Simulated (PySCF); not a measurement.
**Single-point calculation, with input and output: CH4F2NV**

- system: CH4F2NV, SMILES [CH3][V](=[NH])([F])[F]
- method: B3LYP/6-31G*, RKS (PySCF 2.14.0)

The geometry comes from this level: PBE0-D4/def2-TZVP.

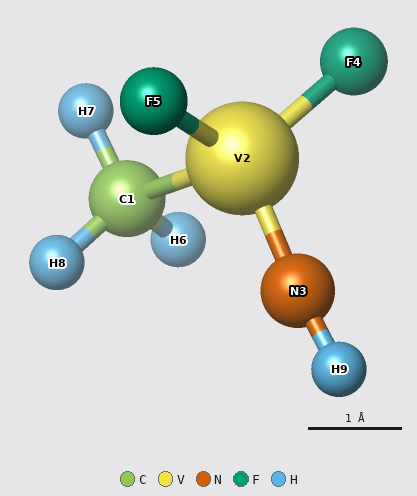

**Figure 1.** The input geometry (ball-and-stick view, seen at a tilt; atoms are numbered from 1 in the order of the input). Sticks mark near contacts. Bond lengths as drawn: C–H 1.09 Å, C–V 2.00 Å, F–V 1.73 Å, H–N 1.01 Å and N–V 1.60 Å.

## Input (calc.py)
```python
from pyscf import gto, dft

system = gto.Mole()
system.atom = 'start.xyz'
system.charge = 0
system.basis = '6-31g*'
system.verbose = 3
system.max_memory = 1860
system.spin = 0
system.build()

mf = dft.RKS(system)
mf.xc = 'b3lyp'
mf.grids.level = 5
mf.conv_tol = 1e-10
mf.kernel()
if not mf.converged:
    mf = mf.newton().run(mf.mo_coeff, mf.mo_occ)

energy = mf.e_tot
print('E = %.10f Eh' % energy)
```

## File start.xyz
```
9
CH4F2NV
C     -1.153300     0.082400    -0.445900
V      0.820100     0.090100    -0.150400
N      0.928900    -0.418600     1.361700
F      1.501500    -1.057700    -1.255100
F      1.348000     1.733200    -0.305100
H     -1.541200    -0.927500    -0.307500
H     -1.299400     0.419200    -1.477400
H     -1.630000     0.766300     0.257700
H      1.113800    -0.733500     2.304700
```

Launch command:
```bash
OMP_NUM_THREADS=1 python calc.py
```

## Log
```
converged SCF energy = -1238.99463323429
E = -1238.9946332343 Eh
```

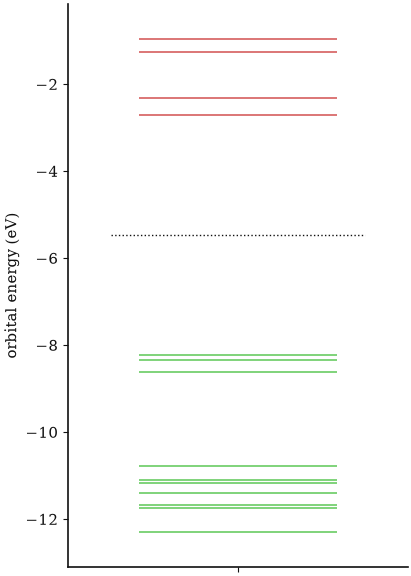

**Figure 2.** Orbital energies near the frontier; the dotted line parts filled from empty levels, and levels within 0.02 eV of each other stand side by side. Highest filled −8.23 eV, lowest empty −2.72 eV, 5.51 eV apart.

## Summary

```tsv
quantity	value
outcome	converged
total energy	−1238.994633 hartree
basis functions	98
HOMO	−8.23 eV
LUMO	−2.72 eV
dipole moment	1.99 D
hardware	1 thread of Intel Xeon @ 2.50GHz (Skylake/Cascade Lake), 189 GiB of memory available, shared host
wall time	67 s
peak memory	0.51 GiB
```
